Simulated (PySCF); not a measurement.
```yaml
atoms:
  - { symbol: C, position_ang: [2.3761, -0.6170, 0.0951] }
  - { symbol: C, position_ang: [1.6386, 0.2382, 0.7969] }
  - { symbol: N, position_ang: [0.5165, 0.8866, 0.3510] }
  - { symbol: C, position_ang: [-0.5713, 0.3805, -0.0336] }
  - { symbol: C, position_ang: [-0.9280, -1.0796, 0.0151] }
  - { symbol: C, position_ang: [-1.6335, 1.2946, -0.5599] }
  - { symbol: H, position_ang: [2.0780, -0.9419, -0.8873] }
  - { symbol: H, position_ang: [3.3210, -0.9740, 0.4627] }
  - { symbol: H, position_ang: [1.9723, 0.6018, 1.7621] }
  - { symbol: H, position_ang: [-1.9156, -1.2118, 0.4524] }
  - { symbol: H, position_ang: [-0.1942, -1.6368, 0.5931] }
  - { symbol: H, position_ang: [-0.9525, -1.4823, -0.9968] }
  - { symbol: H, position_ang: [-1.2622, 2.3139, -0.6067] }
  - { symbol: H, position_ang: [-2.5085, 1.2614, 0.0880] }
  - { symbol: H, position_ang: [-1.9411, 0.9743, -1.5540] }
```

Geometry: GFN2-xTB.

These are results of PBE0/pcSseg-1, SCF density, gas phase, non-relativistic (PySCF), not measurements.

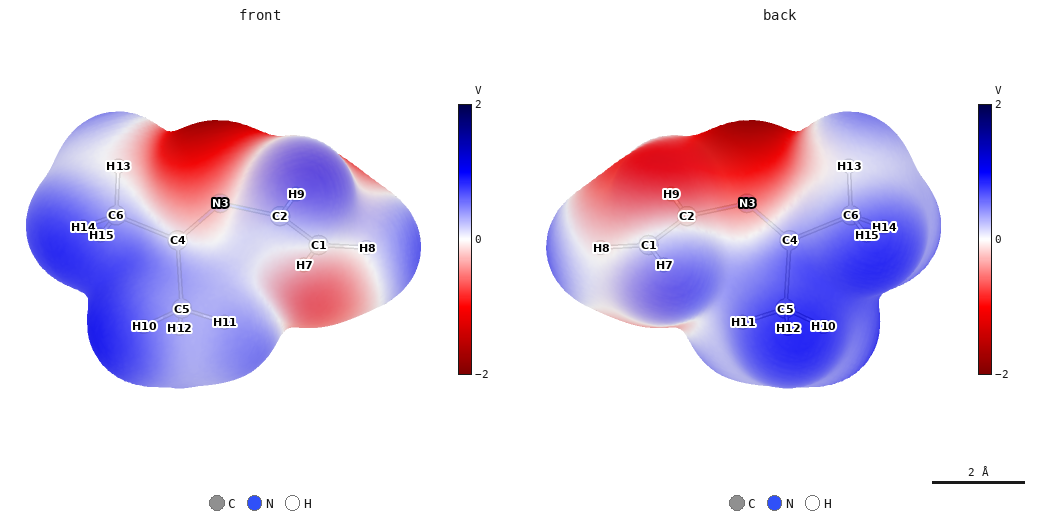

C5H9N (SMILES C=CN=C(C)C). The electrostatic potential painted on the density surface at 0.002 e/bohr³, seen from the front and from behind; the colour scale runs from red (negative) to blue (positive).

Describe the electrostatic potential map.

Answer. The most negative region (about −1.7 V) lies over N3, the most positive (about +0.9 V) over H10 and H12. N3 is a likely acceptor of a hydrogen bond.

Cost: the PBE0/pcSseg-1 NMR shielding run behind this (15 atoms in its input) needed 16 s on one thread of Arm Neoverse V2, with a peak memory of 0.7 GiB. The host was shared, so the time is rough.
